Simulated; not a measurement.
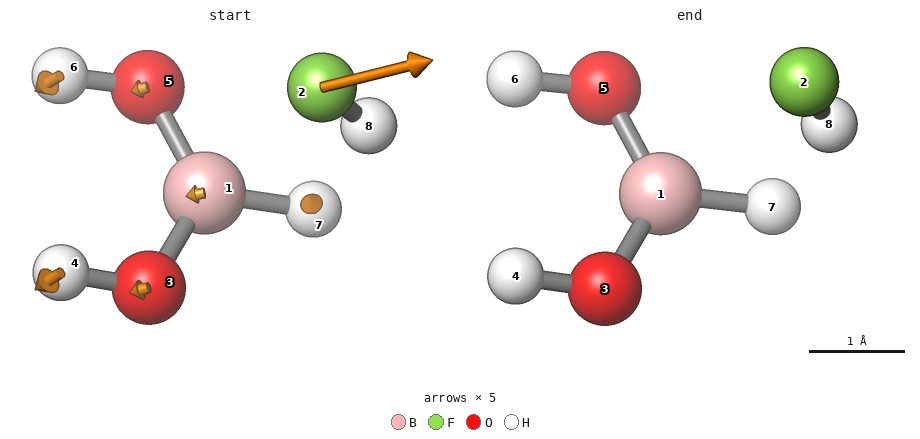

The structure of BH$_{4}$O$_{2}$F before (left) and after (right) a relaxation, at one scale. The orange arrows give the displacements, 5 times their true length.

Style: ball-and-stick. Shown at a tilt.

The run was meant to prepare an end point of a later path (reaction) calculation, from a guessed geometry; whether the relaxed structure still is that end point isn't judged here.

All numbers below come from RKS B3LYP/cc-pVDZ. (no spin polarisation; force threshold 0.03 eV/Å; at most 50 steps)

### Describe what moved and what it gained.

The atom that moves furthest after the best rigid fit is F2 (0.26 Å). Largest moves by element: F 0.26 Å, H 0.09 Å, O 0.05 Å, B 0.04 Å. Near-neighbour distances that change, for instance: B1–H7 1.198 → 1.210 Å. After 5 geometry steps the energy has fallen by 2.57 kJ/mol. The largest force component goes from 0.29 to 0.028 eV/Å.

Timing: the B3LYP/cc-pVDZ relaxation behind this (8 atoms in its input) took 16 s on one thread of Arm Neoverse V1, with a peak memory of 0.13 GiB. The host was shared, and the program was a development build.
